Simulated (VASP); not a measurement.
# Structure of SiGe₃

SiGe₃ in the tetragonal space group P4̄m2, a = 3.931 Å and c = 5.557 Å. This is the relaxed structure, by LDA in VASP.

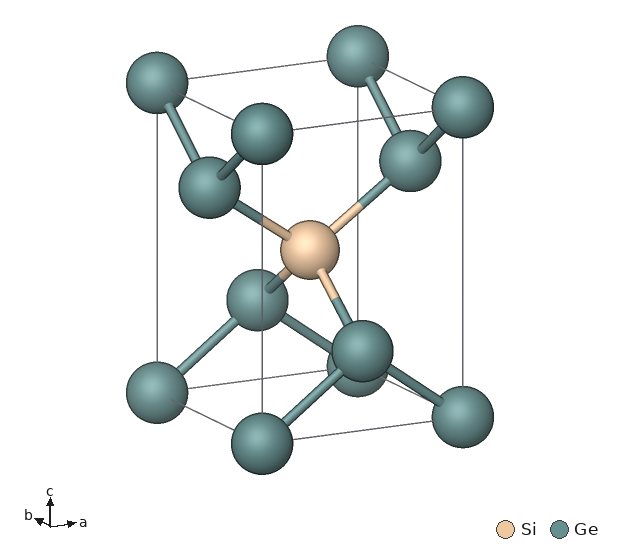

Thin lines mark the conventional cell.

Around each Si lie four Ge, at the corners of a tetrahedron, 2.39 Å away. Of the 3 Ge atoms in the cell, 2 have two Ge and two Si neighbours, 2.39–2.43 Å away, at the corners of a tetrahedron. The other 1 has four Ge neighbours, 2.43 Å away, at the corners of a tetrahedron. The bonds link all atoms into one three-dimensional net.

The conventional cell holds 1 formula unit in 85.8 Å³, which makes a density of 4.76 g/cm³. The structure was constructed for the calculation and doesn't come from an experiment.

Measured cost: 1.7 min on 16 MPI ranks of Intel Xeon Platinum 8488C (Sapphire Rapids), shared host (VASP, cell relaxation, LDA, SiGe3, 8 atoms, k-mesh 4×4×4, cutoff 500 eV).
